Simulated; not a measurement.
# SnI2 (fluorite type): Wannier inputs, tried as typed

Which of these Wannier inputs for SnI2 (fluorite type) end well? Each is run as it stands.

Method: plane waves, PAW; the settings change from run to run, as each input shows.

1 further run of the same task is left out (it didn't finish).

### Step 1. The starting structure

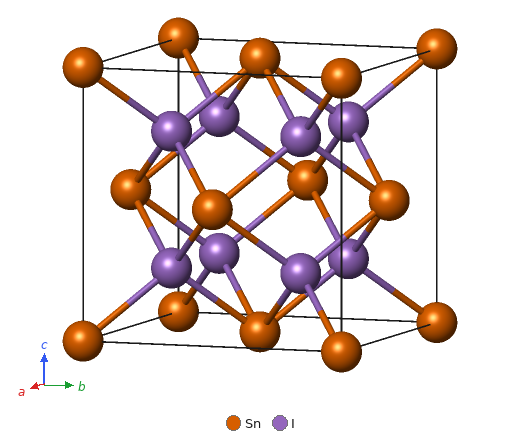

Start, viewed slightly off an axis; tin orange, iodine purple. Atoms on the faces are drawn again on the opposite ones. The cell drawn here is the conventional one.

Coordinates:

```
Sn I
1.0
     0.00000    3.91440    3.91440
     3.91440    0.00000    3.91440
     3.91440    3.91440    0.00000
Sn I
1 2
Cartesian
  0.0000 0.0000 0.0000
  1.9572 1.9572 1.9572
  5.8716 5.8716 5.8716
```

Cell and atoms come from an earlier r2SCAN relaxation. No run includes spin-orbit coupling, which matters for I, Sn.

### Step 2. Input 1

The input, input.yaml:

```yaml
crystal:
  lattice:
    - [0.0, 3.9144023984, 3.9144023984]
    - [3.9144023984, 0.0, 3.9144023984]
    - [3.9144023984, 3.9144023984, 0.0]
  atoms:
    - { symbol: Sn, position: [0.0, 0.0, 0.0] }
    - { symbol: I, position: [0.25, 0.25, 0.25] }
    - { symbol: I, position: [0.75, 0.75, 0.75] }
kpoints:
  mp_grid: { grid: [4, 4, 4] }
  band_path:
    path:
      - [[0.0, 0.0, 0.0], [0.5, 6.916650485181e-17, 0.5], [0.625, 0.25, 0.625]]
      - [[0.375, 0.375, 0.75], [0.0, 0.0, 0.0], [0.5, 0.5, 0.5], [0.5, 0.25, 0.75], [0.5, 6.916650485181e-17, 0.5]]
    npoints: 10
hamiltonian:
  xc: pbe
scf:
  occupations: { method: fixed }
  n_extra_bands: 6
output:
  forces: false
  stress: false
  eigenvalues: true
  wannier:
    kmesh: [4, 4, 4]
    projections: [{ species: I, l: s, shell: 5 }, { species: I, l: p, shell: 5 }]
    minimise: true
    write_hr: true
    conv_tol: 1.0e-08
    max_iter: 1000
  write_density: true
  write_potential: true
  elf: true
  volumetric_format: npy
```

Run with:

```bash
$ dft run input.yaml --threads 4 --pin off --max-ram 3686MiB --backend cpu --events-out ev --progress --plain --runs-dir out
```

Log, cut to the lines that bear on the results:

```text
Warning: RAYON_NUM_THREADS=4 ignored (pool sized by the plan → 4); use --threads N
scf.n_extra_bands = 6 over 24 filled bands (N_el = 48.0): the run solves 30 bands
[...]
Pseudopotentials: kind: paw
Pseudopotential: Sn, paw, valence charge 14, recommended cutoff 420 eV (normal), Sn.paw
Pseudopotential: I, paw, valence charge 17, recommended cutoff 420 eV (normal), I.paw
Functional definition: PBE
[...]
Crystal: 3 atoms, lattice volume = 119.957 Å³
Basis set: ecut = 420 eV, 2397 PW (Γ)
Bands: 30, of which v1, the nominal top of the filled ones, is band 24 counted from 1 (23 counted from 0)
Symmetry: 48 space group operations
Space group: Fm-3m (ITA 225), of the structure as read, at distance tolerance 4.9e-5 Å
k-points: 8 of 64
[...]
SCF iter   1: F=—  HF=-21051.180057 eV  |F-HF|=—  |Δ(HF+E_count)|=         —  Δρ=9.82e-4  dr2=1.72e-3  ethr=1.77e-3  ⟨swp⟩=5.4  Hψ=883  notcnv=0  defer=27
[...]
SCF iter   7: F=-21051.178512 eV  HF=-21051.178512 eV  |F-HF|=4.49e-9  |Δ(HF+E_count)|=   9.74e-8  Δρ=2.18e-6  dr2=5.97e-9  ethr=2.08e-10  ⟨swp⟩=11.1  Hψ=1039  notcnv=0
[...]
NSCF: frozen V_eff on 62 k-points
NSCF: frozen V_eff on 11 k-points
the Wannier pass solved 11 of the 64 points of its mesh, and has the states at the others by symmetry: states obtained by the crystal's operations at points that were solved too leave a residual of 2.48e-13 eV (read by the count's bands and the next), within 6.67e-6 eV
SCF converged after 7 iterations
Free energy (F): -21051.178512 eV
[...]
E sigma→0 (E₀):  -21051.178512 eV
Fermi energy:    5.592304 eV
[...]
--- Band table (eV; the first three rows and the last of 8) ---
[...]
Wannier search: line search 1 of at most 1000: gauge-dependent spread (as the search counts it) 5.5017583 Å², largest recent change 2.1e-1 Å² and fall left 2.2e-4 Å² against conv_tol 1.0e-8 Å², 0 stops escaped
```

Run time: 2.7 s. Hardware: 4 threads of Arm Neoverse V1, shared host; peak memory 0.4 GiB.

wannier.win names the bands that the functions span: 16-17, 19-24 (counted from 1; 24 are filled).

The head of wannier.spreads.toml:

```toml
omega_i_ang2 = 18.337435158195433
omega_d_ang2 = 0.009628851061207656
omega_od_ang2 = 1.8357320797906795
omega_total_ang2 = 20.18279608904732
least_projectability = 0.5674865286304689
b_vectors_match_mmn = true
n_iter = 23
converged = true
rejected_fitted_steps = 0
```

The functions (centres in Å, on-site energies from the top of the filled bands):

| n | x | y | z | spread (Å²) | on-site (eV) | nearest atoms | distance (Å) |
| --- | --- | --- | --- | --- | --- | --- | --- |
| 1 | 1.537 | 1.537 | 1.537 | 2.523 | -4.218 | I2 | 0.73 |
| 2 | 6.292 | 5.451 | 5.451 | 2.523 | -4.218 | I3 | 0.73 |
| 3 | 2.378 | 1.537 | 2.378 | 2.523 | -4.218 | I2 | 0.73 |
| 4 | 1.537 | 2.378 | 2.378 | 2.523 | -4.218 | I2 | 0.73 |
| 5 | 2.378 | 2.378 | 1.537 | 2.523 | -4.218 | I2 | 0.73 |
| 6 | 6.292 | 6.292 | 6.292 | 2.523 | -4.218 | I3 | 0.73 |
| 7 | 5.451 | 6.292 | 5.451 | 2.523 | -4.218 | I3 | 0.73 |
| 8 | 5.451 | 5.451 | 6.292 | 2.523 | -4.218 | I3 | 0.73 |

Along the path each interpolated band stays within 0.00, 0.00, 0.02, 0.02, 0.03, 0.06, 0.02, 0.02 eV of the nearest computed level, from the lowest band up.

### Step 3. Input 2

Changes to input.yaml since step 2:

```diff
@@ -20,3 +20,3 @@
   occupations: { method: fixed }
-  n_extra_bands: 6
+  n_extra_bands: 7
 output:
@@ -27,3 +27,3 @@
     kmesh: [4, 4, 4]
-    projections: [{ species: I, l: s, shell: 5 }, { species: I, l: p, shell: 5 }]
+    projections: [{ species: Sn, l: s, shell: 5 }, { species: I, l: p, shell: 5 }]
     minimise: true
@@ -32,5 +32,2 @@
     max_iter: 1000
-  write_density: true
-  write_potential: true
-  elf: true
-  volumetric_format: npy
+    disentanglement: { window: [-22.78, 15.24], frozen_window: [-0.9, 6.63] }
```

Run with:

```bash
$ dft run input.yaml --threads 4 --pin off --max-ram 3686MiB --backend cpu --events-out ev --progress --plain --runs-dir out
```

Log, cut to the lines that bear on the results:

```text
Warning: RAYON_NUM_THREADS=4 ignored (pool sized by the plan → 4); use --threads N
scf.n_extra_bands = 7 over 24 filled bands (N_el = 48.0): the run solves 31 bands
[...]
[... 4 set-up lines as earlier in the session ...]
[...]
Crystal: 3 atoms, lattice volume = 119.957 Å³
Basis set: ecut = 420 eV, 2397 PW (Γ)
Bands: 31, of which v1, the nominal top of the filled ones, is band 24 counted from 1 (23 counted from 0)
[... 2 set-up lines as earlier in the session ...]
k-points: 8 of 64
[...]
SCF iter   1: F=—  HF=-21051.180044 eV  |F-HF|=—  |Δ(HF+E_count)|=         —  Δρ=9.76e-4  dr2=1.69e-3  ethr=1.77e-3  ⟨swp⟩=5.2  Hψ=908  notcnv=0  defer=35
[...]
NSCF: frozen V_eff on 11 k-points
the Wannier pass solved 11 of the 64 points of its mesh, and has the states at the others by symmetry: states obtained by the crystal's operations at points that were solved too leave a residual of 3.39e-13 eV (read by the count's bands and the next), within 6.67e-6 eV
NSCF: frozen V_eff on 11 k-points
the Wannier pass solved 11 of the 64 points of its mesh, and has the states at the others by symmetry: states obtained by the crystal's operations at points that were solved too leave a residual of 4.09e-13 eV (read by the count's bands and the next), within 6.67e-6 eV
SCF converged after 7 iterations
Free energy (F): -21051.178512 eV
[...]
E sigma→0 (E₀):  -21051.178512 eV
Fermi energy:    5.592309 eV
[...]
--- Band table (eV; the first three rows and the last of 8) ---
[...]
Wannier search: line search 1 of at most 1000: gauge-dependent spread (as the search counts it) 0.9797933 Å², largest recent change 2.2e-1 Å² and fall left 2.5e-5 Å² against conv_tol 1.0e-8 Å², 0 stops escaped
```

Run time: 6.1 s. Hardware: 4 threads of Arm Neoverse V1, shared host; peak memory 0.43 GiB.

The windows are typed on the program's own energy scale, on which the last band filled by count tops at 5.59 eV.

The head of wannier.spreads.toml:

```toml
omega_i_ang2 = 18.101907282224374
omega_d_ang2 = 0.022774578048189952
omega_od_ang2 = 0.7363290350855892
omega_total_ang2 = 18.861010895358152
least_projectability = 0.7859205556812602
b_vectors_match_mmn = true
n_iter = 30
converged = true
rejected_fitted_steps = 1
dis_converged = true
dis_n_iter = 20
dis_n_moved = 0
dis_level_miss = 0.006171623388824168
```

The functions (centres in Å, on-site energies from the top of the filled bands):

| n | x | y | z | spread (Å²) | on-site (eV) | nearest atoms | distance (Å) |
| --- | --- | --- | --- | --- | --- | --- | --- |
| 1 | 0.000 | 0.000 | 0.000 | 2.238 | -4.831 | Sn1 | 0.00 |
| 2 | 1.826 | 1.889 | 1.889 | 2.771 | -1.968 | I2 | 0.16 |
| 3 | 2.025 | 1.889 | 2.089 | 2.771 | -1.968 | I2 | 0.16 |
| 4 | 2.026 | 2.089 | 1.889 | 2.770 | -1.968 | I2 | 0.16 |
| 5 | 5.940 | 5.740 | 5.803 | 2.770 | -1.968 | I3 | 0.16 |
| 6 | 5.940 | 5.940 | 6.003 | 2.771 | -1.968 | I3 | 0.16 |
| 7 | 5.740 | 5.940 | 5.804 | 2.771 | -1.968 | I3 | 0.16 |

Along the path each interpolated band stays within 0.01, 0.02, 0.02, 0.03, 0.06, 0.03, 0.02 eV of the nearest computed level, from the lowest band up; bands outside the frozen window needn't match, and between the mesh's points a coarse mesh lets the others stray too.

### Step 4. Input 3

Changes to input.yaml since step 3:

```diff
@@ -20,3 +20,3 @@
   occupations: { method: fixed }
-  n_extra_bands: 7
+  n_extra_bands: 12
 output:
@@ -27,3 +27,7 @@
     kmesh: [4, 4, 4]
-    projections: [{ species: Sn, l: s, shell: 5 }, { species: I, l: p, shell: 5 }]
+    projections:
+      - { species: I, l: s, shell: 5 }
+      - { species: I, l: p, shell: 5 }
+      - { species: Sn, l: s, shell: 5 }
+      - { species: Sn, l: p, shell: 5 }
     minimise: true
@@ -32,2 +36,2 @@
     max_iter: 1000
-    disentanglement: { window: [-22.78, 15.24], frozen_window: [-0.9, 6.63] }
+    disentanglement: { window: [-20.41, 23.04], frozen_window: [-2.41, 8.54] }
```

Run with:

```bash
$ dft run input.yaml --threads 4 --pin off --max-ram 3686MiB --backend cpu --events-out ev --progress --plain --runs-dir out
```

Log, cut to the lines that bear on the results:

```text
Warning: RAYON_NUM_THREADS=4 ignored (pool sized by the plan → 4); use --threads N
scf.n_extra_bands = 12 over 24 filled bands (N_el = 48.0): the run solves 36 bands
[...]
[... 4 set-up lines as earlier in the session ...]
[...]
Crystal: 3 atoms, lattice volume = 119.957 Å³
Basis set: ecut = 420 eV, 2397 PW (Γ)
Bands: 36, of which v1, the nominal top of the filled ones, is band 24 counted from 1 (23 counted from 0)
[... 2 set-up lines as earlier in the session ...]
k-points: 8 of 64
[...]
SCF iter   1: F=—  HF=-21051.179833 eV  |F-HF|=—  |Δ(HF+E_count)|=         —  Δρ=9.35e-4  dr2=1.51e-3  ethr=1.77e-3  ⟨swp⟩=4.5  Hψ=1031  notcnv=0  defer=74
[...]
NSCF: frozen V_eff on 11 k-points
the Wannier pass solved 11 of the 64 points of its mesh, and has the states at the others by symmetry: states obtained by the crystal's operations at points that were solved too leave a residual of 3.64e-13 eV (read by the count's bands and the next), within 6.67e-6 eV
NSCF: frozen V_eff on 11 k-points
the Wannier pass solved 11 of the 64 points of its mesh, and has the states at the others by symmetry: states obtained by the crystal's operations at points that were solved too leave a residual of 4.77e-13 eV (read by the count's bands and the next), within 6.67e-6 eV
SCF converged after 6 iterations
Free energy (F): -21051.178512 eV
[...]
E sigma→0 (E₀):  -21051.178512 eV
Fermi energy:    5.592422 eV
[...]
--- Band table (eV; the first three rows and the last of 8) ---
[...]
Wannier search: line search 1 of at most 1000: gauge-dependent spread (as the search counts it) 9.1797819 Å², largest recent change 1.1e0 Å² and fall left 3.3e-3 Å² against conv_tol 1.0e-8 Å², 0 stops escaped
```

It took 8.7 s on 4 threads of Arm Neoverse V1, shared host; peak memory 0.49 GiB.

The windows are typed on the program's own energy scale, on which the last band filled by count tops at 5.59 eV.

The head of wannier.spreads.toml:

```toml
omega_i_ang2 = 17.872629331523
omega_d_ang2 = 0.003495839693130794
omega_od_ang2 = 4.511883890574717
omega_total_ang2 = 22.38800906179085
least_projectability = 0.7307348501900127
b_vectors_match_mmn = true
n_iter = 44
converged = true
rejected_fitted_steps = 1
dis_converged = true
dis_n_iter = 131
dis_n_moved = 0
dis_level_miss = 0.00901912069045438
```

The functions (centres in Å, on-site energies from the top of the filled bands):

| n | x | y | z | spread (Å²) | on-site (eV) | nearest atoms | distance (Å) |
| --- | --- | --- | --- | --- | --- | --- | --- |
| 1 | 2.328 | 2.328 | 2.328 | 1.559 | -3.741 | I2 | 0.64 |
| 2 | 6.243 | 6.243 | 5.501 | 1.567 | -3.726 | I3 | 0.64 |
| 3 | 1.586 | 1.586 | 2.328 | 1.559 | -3.741 | I2 | 0.64 |
| 4 | 1.586 | 2.328 | 1.586 | 1.559 | -3.741 | I2 | 0.64 |
| 5 | 2.328 | 1.586 | 1.586 | 1.559 | -3.741 | I2 | 0.64 |
| 6 | 6.243 | 5.501 | 6.243 | 1.567 | -3.726 | I3 | 0.64 |
| 7 | 5.501 | 5.501 | 5.501 | 1.567 | -3.726 | I3 | 0.64 |
| 8 | 5.501 | 6.243 | 6.243 | 1.567 | -3.726 | I3 | 0.64 |
| 9 | -0.391 | -0.391 | -0.391 | 2.471 | -0.311 | Sn1 | 0.68 |
| 10 | 0.391 | 0.391 | -0.391 | 2.471 | -0.311 | Sn1 | 0.68 |
| 11 | 0.391 | -0.391 | 0.391 | 2.471 | -0.311 | Sn1 | 0.68 |
| 12 | -0.391 | 0.391 | 0.391 | 2.471 | -0.311 | Sn1 | 0.68 |

Along the path each interpolated band stays within 0.62, 0.25, 0.01, 0.02, 0.02, 0.03, 0.03, 0.03, 0.03, 0.04, 0.08, 0.06 eV of the nearest computed level, from the lowest band up; bands outside the frozen window needn't match, and between the mesh's points a coarse mesh lets the others stray too.

### Step 5. Summary

```tsv
input	settings	ended	result	time
1	PBE, 8 functions, 4×4×4	converged	spread 20.18 Å²	2.7 s
2	PBE, 7 functions, 4×4×4, window -22.78 to 15.24 eV, frozen -0.9 to 6.63 eV	converged	spread 18.86 Å²	6.1 s
3	PBE, 12 functions, 4×4×4, window -20.41 to 23.04 eV, frozen -2.41 to 8.54 eV	converged	spread 22.39 Å²	8.7 s
```

**Reading.** 3 converged. Over the sound inputs the mean spread of a function spans 1.87 to 2.69 Å². These values shouldn't be quoted for the material: the settings weren't chosen for accuracy.
